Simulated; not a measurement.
# One crystal, many levels of theory: SnSeS (2H monolayer (Janus))

What gap does each level of theory give for SnSeS (2H monolayer (Janus)), and in what time?

Calculated with an electronic-structure code; density functionals, hybrids and G0W0, plane waves, PAW.

In doubt: masses and optical values from hybrid runs of this build are listed as unsure, which bears on the screening that GW takes from such a start.

**1. The starting structure**

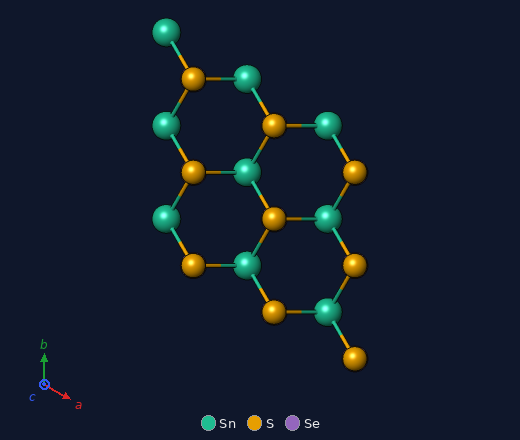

The cell as given, from above (tin teal, sulfur orange, selenium purple). 3×3×1 cells are drawn.

The cell holds 3 atoms: 1 Sn, 1 S and 1 Se. Its edges and angles: a = 3.648 Å, b = 3.648 Å, c = 29.800 Å, α = 90.0°, β = 90.0°, γ = 120.0°. Vacuum lies along c.

The structure was relaxed with PBEsol. The runs that relaxed it are not among those shown. The Coulomb interaction is cut off across the vacuum.

The logs state that the PAW files were generated under PBE.

**2. PBEsol on the 6×6×1 mesh**

Levels along a band path and on the mesh show where this functional puts the band edges.

This step: DFT, PBEsol, plane waves, PAW; PAW set soft_1.

input.yaml

```yaml
crystal:
  lattice:
    - [3.6477638451, 0.0, 0.0]
    - [-1.8238819226, 3.1590561569, 0.0]
    - [0.0, 0.0, 29.8]
  atoms:
    - { symbol: Sn, position: [0.3333333333, 0.6666666667, 0.5026035403] }
    - { symbol: S, position: [0.6666666667, 0.3333333333, 0.5555371731] }
    - { symbol: Se, position: [0.6666666667, 0.3333333333, 0.4444628269] }
  periodic: [true, true, false]
kpoints:
  mp_grid: { grid: [6, 6, 1] }
  band_path:
    path:
      - [0, 0, 0]
      - [0.5, 0, 0]
      - [0.3333333333333, 0.3333333333333, 0]
      - [0, 0, 0]
    npoints: 10
hamiltonian:
  xc: pbesol
  pseudopotentials: { kind: paw, paw: { folder: soft_1 }, xc_functional: pbe }
scf:
  occupations: { method: fermi_dirac, width: 0.02 }
  n_extra_bands: 5
output:
  eigenvalues: true
  write_density: true
  write_potential: true
  elf: true
  volumetric_format: npy
```

On the command line:

```bash
> dft run input.yaml --threads 8 --pin off --max-ram 17510MiB --backend cpu --events-out ev --progress --plain --runs-dir out
```

Numbers of over 12 decimals in the logs are rounded to 6 here.

The program printed:

```text
scf.n_extra_bands = 5 over 18 filled bands (N_el = 36.0): the run solves 23 bands
Engine: dft, x86_64-unknown-linux-gnu
Pseudopotentials: kind: paw
Pseudopotential: Sn, paw, valence charge 14, recommended cutoff 420 eV (normal), soft_1/Sn.paw
Pseudopotential: S, paw, valence charge 6, recommended cutoff 420 eV (normal), soft_1/S.paw
Pseudopotential: Se, paw, valence charge 16, recommended cutoff 420 eV (normal), soft_1/Se.paw
Functional definition: PBEsol
  exchange = pbesol_x
  correlation = pbesol_c
Crystal: 3 atoms, lattice volume = 343.400 Å³
Basis set: ecut = 420 eV, 6615 PW (Γ)
Bands: 23, of which v1, the nominal top of the filled ones, is band 18 counted from 1 (17 counted from 0)
Symmetry: 6 space group operations
Space group: P3m1 (ITA 156), of the structure as read, at distance tolerance 7.0e-5 Å
k-points: 7 of 36 (time reversal used)
Non-local potential: Sn, projectors of the file, l = 0: 2, l = 1: 2, l = 2: 2, l = 3: 1
Non-local potential: S, projectors of the file, l = 0: 2, l = 1: 2, l = 2: 1
Non-local potential: Se, projectors of the file, l = 0: 2, l = 1: 2, l = 2: 3, l = 3: 1
PAW form: soft (Blöchl's): semilocal exchange-correlation on the pseudo side does not see the compensation charge
PAW frozen core: Sn, regenerated for the run's functional, and the local potential with it (the file was generated under x = pbe(κ = 0.804, μ = 0.219515), c = pbe(β = 0.066725))
PAW frozen core: S, regenerated for the run's functional, and the local potential with it (the file was generated under x = pbe(κ = 0.804, μ = 0.219515), c = pbe(β = 0.066725))
PAW frozen core: Se, regenerated for the run's functional, and the local potential with it (the file was generated under x = pbe(κ = 0.804, μ = 0.219515), c = pbe(β = 0.066725))
PAW one-centre angular grid: Sn, 590 points (default); XC on 64 Gauss nodes
PAW one-centre angular grid: S, 110 points (default); XC on 64 Gauss nodes
PAW one-centre angular grid: Se, 590 points (default); XC on 64 Gauss nodes
Initial density: superposition of atomic densities (neutral atoms: chi_scale 0, normalization atom)
Initial wavefunctions: pseudopotential atomic-orbital guess
Functional: x = pbesol(κ = 0.804, μ = 0.123457), c = pbesol(β = 0.046)
SCF iter   1: F=—  HF=-12259.674678 eV  |F-HF|=—  |Δ(HF+E_count)|=         —  Δρ=1.63e-2  dr2=1.63e0  ethr=3.10e-3  ⟨swp⟩=18.0  Hψ=1433  notcnv=0
preconditioner: auto → none  [insulator: Δε(μ)=0.477 eV  Ē_g=15.603 eV  σ=0.020 eV  W_gap=1.00  n_scr=16 (ndim 8)  ℏωp=10.2 eV  f_vac=0.758  D(μ)=0.00/eV (n_scr^D=0)  ε∞_Penn≈1.4]
SCF iter   2: F=—  HF=-12259.377088 eV  |F-HF|=—  |Δ(HF+E_count)|=   2.98e-1  Δρ=9.54e-3  dr2=1.35e0  ethr=3.10e-3  ⟨swp⟩=4.9  Hψ=440  notcnv=0  defer=5
preconditioner: auto → LDOS  [insulator: Δε(μ)=0.179 eV  Ē_g=9.605 eV  σ=0.020 eV  W_gap=0.98  n_scr=16 (ndim 8)  ℏωp=8.0 eV  f_vac=0.761  D(μ)=0.15/eV (n_scr^D=2)  ε∞_Penn≈1.7  β→1.0]
SCF iter   3: F=—  HF=-12259.186127 eV  |F-HF|=—  |Δ(HF+E_count)|=   1.91e-1  Δρ=2.92e-3  dr2=3.63e-2  ethr=3.10e-3  ⟨swp⟩=4.0  Hψ=286  notcnv=0  defer=5
SCF iter   4: F=—  HF=-12259.183117 eV  |F-HF|=—  |Δ(HF+E_count)|=   3.01e-3  Δρ=7.89e-4  dr2=4.36e-3  ethr=1.01e-4  ⟨swp⟩=4.4  Hψ=396  notcnv=0  defer=6
SCF iter   5: F=—  HF=-12259.181710 eV  |F-HF|=—  |Δ(HF+E_count)|=   1.41e-3  Δρ=1.93e-4  dr2=1.48e-4  ethr=1.21e-5  ⟨swp⟩=2.9  Hψ=306  notcnv=0  defer=6
SCF iter   6: F=—  HF=-12259.181729 eV  |F-HF|=—  |Δ(HF+E_count)|=   1.94e-5  Δρ=6.63e-5  dr2=5.75e-5  ethr=4.12e-7  ⟨swp⟩=3.6  Hψ=362  notcnv=0  defer=6
SCF iter   7: F=—  HF=-12259.181707 eV  |F-HF|=—  |Δ(HF+E_count)|=   2.28e-5  Δρ=1.92e-5  dr2=1.24e-6  ethr=1.60e-7  ⟨swp⟩=3.6  Hψ=295  notcnv=0  defer=6
SCF iter   8: F=-12259.181708 eV  HF=-12259.181708 eV  |F-HF|=2.81e-8  |Δ(HF+E_count)|=   1.53e-6  Δρ=4.73e-6  dr2=6.05e-8  ethr=2.78e-10  ⟨swp⟩=13.4  Hψ=915  notcnv=0
SCF 1 converged in 8 iterations: F = -12259.181708 eV  dr2 = 6.05e-8
[...]
NSCF: frozen V_eff on 31 k-points
WARN: The output density's exchange-correlation potential varies sharply where the density is thin. Do not read a vacuum level from v_tot or v_xc, or from such a field of the output density. On a cell that repeats whose density bears no net charge and no dipole along the vacuum's axis use v_es (v_loc + v_h of the components); under efield.dipole_correction with no amplitude use v_es + v_field, which holds any externa [...]
SCF converged after 8 iterations
Free energy (F): -12259.181708 eV
Harris-Foulkes:  -12259.181708 eV  (|F-HF|=2.81e-8)
Internal energy: -12259.180752 eV  (E = F + TS)
E sigma→0 (E₀):  -12259.181230 eV
Entropy (-TS):   -0.000956 eV (-0.319 meV/atom)
Fermi energy:    -5.669167 eV
--- Per-component energies (eV) ---
  E_band       = -984.154850
  E_kinetic    = 384.499279
  E_local      = -64279.669803  (includes V_loc(G=0)·N_el)
  E_nonlocal   = -170.968921
  E_hartree    = 31929.555182
  E_xc         = -295.906845
  E_vxc        = -251.602064  (∫ρ·V_xc dr)
  E_paw        = -6976.520655  (= ΣΔE_a)
  E_vpaw       = -525.508098  (= ΣTr[D̂ρ^β])
  E_aug_tail   = -0.000082  (compensation charges beyond the density's cutoff)
  E_ewald      = 27148.475852
  E_core_change = 1.355241  (= ΣΔE_core)
  E_smearing   = -0.000956  (= −TS)
  E_closure    = 0.000000  (closes the sum)
  Σ components = -12259.181708   (vs F -12259.181708, Δ=0.00e0)
--- Band table (eV; the first three rows and the last of 7) ---
  k-point 0: bands = [... 14 lower, -6.9432, -6.9432, -5.7272, -5.7272, -5.1303, -1.8588 (-1.8588°), -1.3721, -1.3721, ... 1 higher]
  k-point 1: bands = [... 14 lower, -7.7519, -7.3776, -6.9872, -5.9986, -4.2659, -2.3019, -0.8597 (-0.8597°), -0.8211, ... 1 higher]
  k-point 2: bands = [... 14 lower, -9.3707, -8.0851, -6.7536, -6.4119, -4.9974, -3.1070, -1.1222, -0.5603, ... 1 higher]
  k-point 6: bands = [... 14 lower, -9.7771, -9.3670, -8.3746, -6.2455, -4.7363, -3.4158, 0.2531, 0.5527, ... 1 higher]
  ° read free of the cell's end (the report's vacuum.weakly_bound_levels)
```

Wall time 2.7 s (8 threads of AMD EPYC 7B13 (Zen 3), shared host); peak memory 0.79 GiB.

Numbers from this step:

* filled bands: 18
* gap: 0.1246 eV
* valence top at: Γ
* conduction bottom at: M
* least direct gap: 0.5969 eV
* cell height: 29.80 Å
* thickness between outer atoms: 3.310 Å
* ionisation potential (top face): 5.898 eV
* electron affinity (top face): 5.774 eV

Over mesh and path the gap is 0.125 eV, from k = Γ to k = (0.500, 0.000, 0.000). The least direct gap found is 0.597 eV, at k = Γ. The program's warnings for this run: xc potential rough in thin density.

**3. PBEsol+SOC on the 9×9×1 mesh**

This run has two-component orbitals with spin-orbit coupling.

This step: DFT, PBEsol with spin-orbit coupling, plane waves, PAW; PAW set soft_1.

input.yaml, as its differences from that of step 2:

```diff
@@ -11,3 +11,3 @@
 kpoints:
-  mp_grid: { grid: [6, 6, 1] }
+  mp_grid: { grid: [9, 9, 1] }
   band_path:
@@ -21,11 +21,10 @@
   xc: pbesol
-  pseudopotentials: { kind: paw, paw: { folder: soft_1 }, xc_functional: pbe }
+  pseudopotentials: { kind: paw_fr, paw: { folder: soft_1 }, xc_functional: pbe }
 scf:
   occupations: { method: fermi_dirac, width: 0.02 }
-  n_extra_bands: 5
+  n_extra_bands: 10
+magnetization:
+  noncollinear: true
+  spin_orbit: true
 output:
   eigenvalues: true
-  write_density: true
-  write_potential: true
-  elf: true
-  volumetric_format: npy
```

The program printed:

```text
[...]
non-collinear run that drives no moment, with spin-orbit: no starting moment large enough to seed its density (crystal.atoms[].spin), no starting occupations that ask for one, no magnetisation constraint and no magnetic field, so the semilocal B_xc is pinned to zero
Crystal: 3 atoms, lattice volume = 343.400 Å³
Basis set: ecut = 420 eV, 6615 PW (Γ)
Bands: 46, of which v1, the nominal top of the filled ones, is band 36 counted from 1 (35 counted from 0)
Symmetry: 6 space group operations + 6 with time reversal
[...]
k-points: 12 of 81 (time reversal used)
Projection manifold: j_resolved (fully-relativistic pseudo-atomic orbitals)
[...]
SCF iter   1: F=—  HF=-12261.935336 eV  |F-HF|=—  |Δ(HF+E_count)|=         —  Δρ=1.62e-2  dr2=1.60e0  dr2_m=0.00e0 (ungated)  ethr=3.10e-3  |M|=0.00e0 ∫|m|=0.00e0 μB  |m|>n=0.0e0 m-floor=0.0e0 τ_xc=0.0e0  β_m=0.30  ⟨swp⟩=16.9  Hψ=4187  notcnv=0
[...]
Absolute magnetization: 0.0000 μB (∫|m|)
  site 0: m = (+0.0000, +0.0000, +0.0000) μB, |m| = 0.0000 μB  (R = 1.09 Å)
  site 1: m = (+0.0000, +0.0000, +0.0000) μB, |m| = 0.0000 μB  (R = 1.09 Å)
  site 2: m = (+0.0000, +0.0000, +0.0000) μB, |m| = 0.0000 μB  (R = 1.12 Å)
Free energy (F): -12261.456508 eV
[...]
Internal energy: -12261.455658 eV  (E = F + TS)
E sigma→0 (E₀):  -12261.456083 eV
Entropy (-TS):   -0.000851 eV (-0.284 meV/atom)
Fermi energy:    -5.581512 eV
[...]
--- Band table (eV; the first three rows and the last of 12) ---
  k-point 0: bands = [... 32 lower, -5.8924, -5.8924, -5.5998, -5.5998, -5.1129, -5.1129, -2.0080 (-2.0080°), -2.0080 (-2.0080°), ... 6 higher]
  k-point 1: bands = [... 32 lower, -6.6018, -6.4888, -5.8725, -5.8509, -4.4972, -4.4232, -2.0232, -2.0129, ... 6 higher]
  k-point 2: bands = [... 32 lower, -7.1084, -7.0232, -6.1596, -6.1477, -4.3858, -4.3367, -2.6156, -2.5787, ... 6 higher]
  k-point 11: bands = [... 32 lower, -8.4399, -8.3216, -6.2616, -6.2487, -4.7900, -4.6798, -3.4659, -3.3787, ... 6 higher]
  ° read free of the cell's end (the report's vacuum.weakly_bound_levels)
[key lines of the parts left out:]
SCF converged after 10 iterations
Magnetization: |M| = 0.0000 μB,  M = (+0.0000, +0.0000, +0.0000) μB
```

The job ended after 15 s (8 threads; peak memory 2.3 GiB; 1.8 min of CPU time).

This step gave:

```yaml
filled_bands: 36
gap: 0.003335 eV
valence_top_at: Γ
conduction_bottom_at: M
least_direct_gap: 0.4869 eV
cell_height: 29.80 Å
thickness_between_outer_atoms: 3.310 Å
ionisation_potential_top_face: 5.774 eV
electron_affinity_top_face: 5.771 eV
```

Over mesh and path the gap is 0.003 eV, from k = Γ to k = (0.500, 0.000, 0.000). The least direct gap found is 0.487 eV, at k = Γ. A gap this narrow can be one between bands that have crossed; their order was not checked. It is no wider than five times the smearing of 0.02 eV. PBEsol+SOC against PBEsol: 0.003 − 0.125 = −0.122 eV. The runs also differ in mesh (6×6×1 and 9×9×1), so how much of this comes from spin-orbit coupling alone is not known. The order of the bands was not checked, so with a gap cut this far they may have crossed.

**4. HSE06 on the 3×3×1 mesh**

HSE06 mixes in a quarter of exact exchange at short range.

This step: DFT, HSE06, plane waves, PAW; PAW set soft_1.

input.yaml, the sections that differ from step 3:

```yaml
kpoints:
  mp_grid: { grid: [3, 3, 1] }
hamiltonian:
  xc: hse06
  pseudopotentials: { kind: paw, paw: { folder: soft_1 } }
scf:
  occupations: { method: fermi_dirac, width: 0.03 }
  n_extra_bands: 5
# crystal, output: as in step 3
# magnetization: removed
```

The program printed:

```text
[...]
exact exchange: scf.exx.singularity resolves to wigner_seitz, which cuts the screened interaction at the faces of the exchange supercell's Wigner-Seitz cell, so that each pair interacts once, at the shortest of its separations (the periodic images that this leaves out come, for a point-like exchange hole, to about 0.003 eV on a filled level). The cut falls within the interaction's reach, and what an exchange supercel [...]
[...]
Internal energy: -12401.246962 eV  (E = F + TS)
E sigma→0 (E₀):  -12401.246962 eV
Fermi energy:    -5.467189 eV
[...]
--- Band table (eV) ---
  k-point 0: bands = [... 14 lower, -7.5658, -7.5658, -6.1671, -6.1671, -4.7831, -1.3206, -0.8795, -0.8795, ... 1 higher]
  k-point 1: bands = [... 14 lower, -10.0968, -8.7896, -7.3233, -6.9099, -4.6782, -2.7336, -0.5632, 0.0326, ... 1 higher]
  k-point 2: bands = [... 14 lower, -10.5502, -10.1616, -8.9809, -6.7779, -4.4063, -3.0443, 0.8920, 1.2004, ... 1 higher]
  the weakly bound empty levels are not read free of the cell's end (exact_exchange)
[key lines of the parts left out:]
Free energy (F): -12401.246962 eV
```

Wall time 9.7 s (8 threads); peak memory 1.2 GiB.

Numbers from this step:

| Property | Result |
| --- | --- |
| gap | 1.384 eV |
| valence top at | k = Γ |
| conduction bottom at | k = Γ |
| least direct gap | 1.384 eV |
| ionisation potential (top face) | 6.354 eV |
| electron affinity (top face) | 4.970 eV |
| exact-exchange fraction | 0.25 |

Over mesh the gap is 1.384 eV, direct, at k = Γ. HSE06 against PBEsol: 1.384 − 0.125 = +1.259 eV. The runs also differ in mesh (6×6×1 and 3×3×1), and the conduction bottom lies at another k point, so how much of this comes from the functional alone is not known.

**5. G0W0@HSE06, 3×3×1 mesh, 389 empty bands, screening to 63 eV, PAW set soft_1 files**

G0W0 replaces the xc potential by a self-energy built once from the orbitals of the start. Levels are corrected in the window of bands that the input names, at points of the mesh.

This step: G0W0 on HSE06, plane waves, PAW; PAW set soft_1.

input.yaml, as its differences from that of step 4:

```diff
@@ -16,5 +16,8 @@
 scf:
-  occupations: { method: fermi_dirac, width: 0.03 }
-  n_extra_bands: 5
-output:
-  eigenvalues: true
+  occupations: { method: fixed }
+gw:
+  n_empty_bands: 389
+  ecut_chi: 63
+  qp_bands: [v2, c2]
+  qp_kpoints: band_edges
+  screening: { model: contour_deformation }
```

The program printed:

```text
[...]
davidson cushion auto → on  (no smearing: the cushion is to keep the highest requested band from converging to the state above it; pin scf.eigensolver.cushion to override)
Crystal: 3 atoms, lattice volume = 343.400 Å³
Basis set: ecut = 420 eV, 6615 PW (Γ)
Bands: 22, of which v1, the nominal top of the filled ones, is band 18 counted from 1 (17 counted from 0)
[... 1 set-up line left out ...]
[...]
k-points: 3 of 9 (time reversal used)
[...]
1    19     -4.6783   -10.4905    -3.2227   -14.0871  0.7433    -4.2985    -4.3043  root
     1    20     -2.7337    -7.6711    -3.7436   -11.5832  0.7509    -2.5641    -2.5652  root
     2    17     -8.9809   -16.5392     2.2979   -14.3383  0.7305    -8.8842    -8.8840  root
     2    18     -6.7779   -17.5590     1.9951   -15.6297  0.7228    -6.7122    -6.7120  root
     2    19     -4.4064   -10.8613    -3.0845   -14.3342  0.7399    -4.0116    -4.0180  root
     2    20     -3.0444    -7.7934    -3.5541   -11.5217  0.7424    -2.8689    -2.8701  root
[key lines of the parts left out:]
Free energy (F): -12401.246962 eV
Fermi energy:    -6.167114 eV
```

The job ended after 77 s (8 threads; peak memory 2.2 GiB).

This step gave:

```
bands summed                                    : 407
plane waves in the screening matrix             : 417
G0W0 gap over the corrected points              : 1.629 eV
k of the valence top                            : 0, 0, 0
k of the conduction bottom                      : 0, 0, 0
starting gap on the mesh                        : 1.384 eV
Z at the valence top                            : 0.7224
Z at the conduction bottom                      : 0.7473
least direct G0W0 gap over the corrected points : 1.629 eV
```

Over all 3 irreducible mesh points the G0W0 gap is 1.629 eV, direct, at k = Γ. The HSE06 gap of this run on the mesh is 1.384 eV. The two states that bound the G0W0 gap lie that far apart at the start, so the correction of the gap is 1.629 − 1.384 = +0.245 eV. The program's warnings for this run: coarse exchange mesh.

**6. The ladder**

Each gap is the least one over the points named; times are wall times on shared hosts, not benchmarks. A G0W0 time includes the run's own self-consistent start.

| level | mesh | files, cutoff | bands summed, screening | points | gap (eV) | valence top | conduction bottom | least direct gap (eV) | time |
| --- | --- | --- | --- | --- | --- | --- | --- | --- | --- |
| PBEsol | 6×6×1 | soft_1 PAW, 420 eV | - | mesh and path | 0.125 | Γ | (0.500, 0.000, 0.000) | 0.597 | 2.7 s |
| PBEsol+SOC | 9×9×1 | soft_1 PAW, 420 eV | - | mesh and path | 0.003 | Γ | (0.500, 0.000, 0.000) | 0.487 | 15 s |
| HSE06 | 3×3×1 | soft_1 PAW, 420 eV | - | mesh | 1.384 | Γ | Γ | 1.384 | 9.7 s |
| G0W0@HSE06 | 3×3×1 | soft_1 PAW, 420 eV | 407, 63 eV | all 3 irreducible mesh points | 1.629 | Γ | Γ | 1.629 | 77 s |

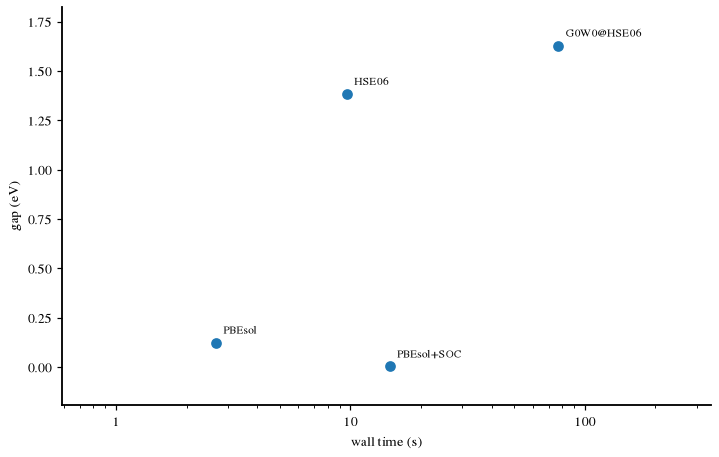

Gap against wall time for the runs shown as steps.

**7. Outcome**

```yaml
pbesol_over_mesh_and_path: 0.125 eV
pbesol_soc_over_mesh_and_path: 0.003 eV
hse06_over_mesh: 1.384 eV
g0w0_hse06_over_all_3_irreducible_mesh_points: 1.629 eV
known_limits: finite bands, screening cutoff and k mesh; no spin-orbit coupling in G0W0; crude mesh
```

**Reading.** The rows run from 0.003 eV (PBEsol+SOC) to 1.629 eV (G0W0@HSE06). They differ in mesh and the points over which the gap was sought as well as in level, so only pairs that share these are like for like. G0W0@HSE06 moves the gap of its own start on the mesh by 1.629 − 1.384 = +0.245 eV, between the same two levels. Both edges that HSE06 shows over mesh lie at k points where levels were corrected. Levels at other points were not corrected, so a lower G0W0 gap elsewhere in the zone is not ruled out. What spin-orbit coupling does to the G0W0 levels was not computed, so no sum with the G0W0 gap is formed. For G0W0@HSE06: no second run with other bands and screening cutoff is shown, so the distance to the basis limit is not known. For G0W0@HSE06: the program's warnings for this run: coarse exchange mesh. The G0W0 runs are scalar-relativistic. No pair of G0W0 runs that differ in the mesh alone is shown (3×3×1 is a supercell whose nearest images lie 11 Å apart), so the error from the mesh is not known here. G0W0 is shown with one set of atomic data (soft_1 PAW), so the error from the files is not known here. The 3×3×1 mesh is crude for this cell: the images of its supercell lie only 11 Å apart.

[Paths, hosts, dates, memory and timing lines, banners, echoed tables and standing remarks are left out of the program output.]

[Logs are printed without paths, hosts, clocks, repeated set-up lines and the standing remarks that a program may print on its own settings, such as how far it seeks lower states.]

[Runs of the session that timed out or met a known fault of the program may be left out.]

[Cells called generated may have been cut or substituted from an entry of the Crystallography Open Database or the Materials Project.]

[Hosts, paths, dates, database ids (printed as entryN), source tags and the programs' standing remarks are cut or masked in the printed files.]
